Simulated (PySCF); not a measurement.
```xyz
14
charge 1, multiplicity 1
C     2.6612    0.5209    0.1052
C     1.5769   -0.2204   -0.2458
C     0.2749    0.2466   -0.0466
C    -0.9213   -0.4839   -0.3935
C    -2.2217    0.0350    0.2166
Cl   -2.3085   -0.5663    1.9054
H     3.6652    0.1624   -0.0590
H     2.5613    1.4903    0.5712
H     1.7199   -1.1947   -0.6974
H     0.1552    1.2306    0.3979
H    -1.0195   -0.4249   -1.4914
H    -0.7954   -1.5610   -0.2066
H    -2.2597    1.1228    0.2329
H    -3.0892   -0.3577   -0.3110
```

Geometry: an image of a reaction path computed with GFN2-xTB, not a minimum.

Describe the molecule in this file.

Formula C₅H₈Cl⁺. SMILES: `C=C[CH+]CCCl`. It has no ring. Among its groups: alkene, C–Cl bond. Coordination: 3 C trigonal planar; 2 C tetrahedral.

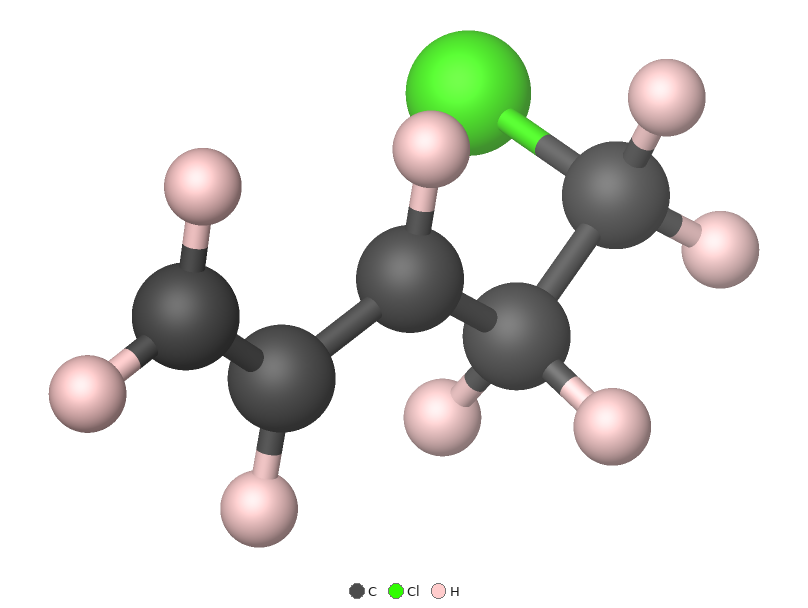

The PBE0/pcSseg-1 NMR shielding run behind this (14 atoms in its input) took 42 s of wall time on one thread (processor not recorded).
